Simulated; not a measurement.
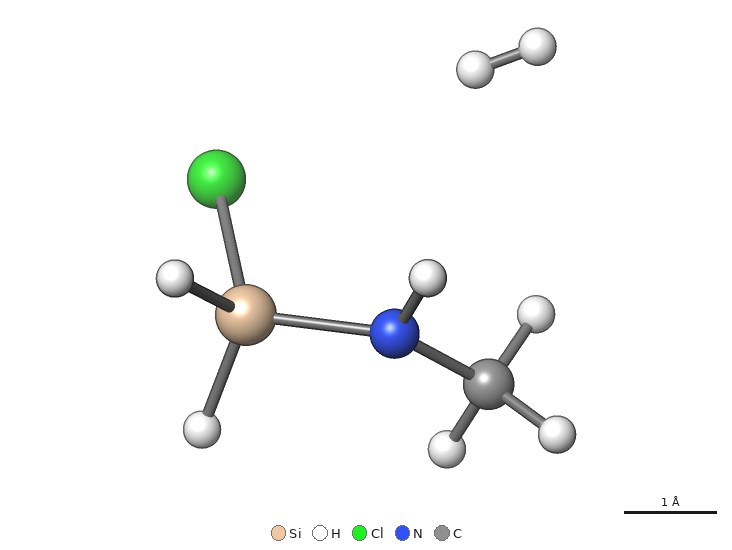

Figure made from data computed with an electronic-structure code.

Ball-and-stick drawing of a structure. Every bond is drawn as one stick, whatever its order.

Give the formula.

Answer. CH₈ClNSi, 12 atoms: 1 carbon, 8 hydrogen, 1 chlorine, 1 nitrogen and 1 silicon. Judged by distances it falls into 2 fragments: CH6ClNSi, H2.

Count the bonded pairs by element.

Answer. 3 C–H, 2 Si–H, 1 Cl–Si, 1 H–H, 1 N–H, 1 N–Si, 1 C–N. Sticks follow a distance rule.

What is the point group of this geometry?

Answer. C1.

Time and hardware: the PBE0-D4/def2-TZVP run behind this (12 atoms in its input) took 2 min on 4 threads (processor not recorded). The program was a development build.
